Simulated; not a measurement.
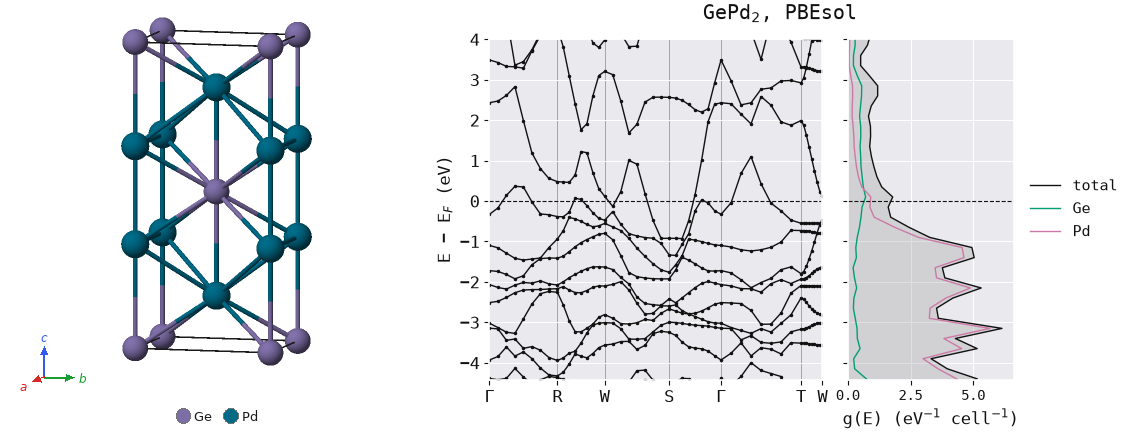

Band structure and density of states, beside the structure. Energies are counted from the Fermi level. The path runs straight from each named point to the next. The partial curves are projected on Löwdin-orthogonalised atomic shells.

The input:

```
crystal:
  lattice:
    - [0.0, 0.0, 3.82204169]
    - [2.80208309, 0.0, 0.0]
    - [1.40104154, 4.20312463, -1.91102084]
  atoms:
    - { symbol: Ge, position: [0.0, 0.0, 0.0] }
    - { symbol: Pd, position: [0.34, 0.66, 0.68] }
    - { symbol: Pd, position: [0.66, 0.34, 0.32] }
  symmetry: { tolerance: 0.0003 }
kpoints:
  mp_grid: { grid: [10, 13, 8], shift: [0, 0, 0] }
  band_path:
    path:
      - [0.0, 0.0, 0.0]
      - [0.0, -0.5, -0.5]
      - [-0.5, -0.5, -0.25]
      - [-0.5, 0.0, 0.0]
      - [0.0, 0.0, 0.0]
      - [-0.5, -0.5, 0.0]
      - [-0.5, -0.5, -0.25]
    npoints: 8
magnetization:
  spin_polarized: false
scf:
  occupations: { method: gaussian, width: 0.1797 }
  lower_state_search: "off"
  max_iter: 200
hamiltonian:
  pseudopotentials: { kind: paw }
  xc: pbesol
basis:
  ecutwfc: 420
  fft_grid_basis: typed
output:
  forces: true
  stress: true
  eigenvalues: true
  bader: true
  populations: true
  elf: true
  write_potential: true
  volumetric_format: npy
  dos:
    e_range: [-12, 8]
    de: 0.05
    projected: { site_lists: { Ge: [Ge], Pd: [Pd] } }
checkpoint:
  read: saved_state
```

Metal, semiconductor or insulator?

A metal: 2 bands cross the Fermi level along this path.

What is the density of states at the Fermi level?

The density of states at the Fermi level is about 1.7 per eV and cell (mean within 0.25 eV), or 0.57 per atom.

Which levels at W lie nearest to the Fermi level?

At W the nearest levels lie 0.48 eV below and 0.12 eV above the Fermi level.

What carries the states at the Fermi level?

By projected weight, the states within 0.3 eV of the Fermi level are Pd (60 %) and Ge (40 %).

The structure was built from a prototype or by substitution, so it need not be a known phase.

The run behind this (3 atoms in its input) took 35 s (wall time) on one thread (processor not recorded). The program was a development build.
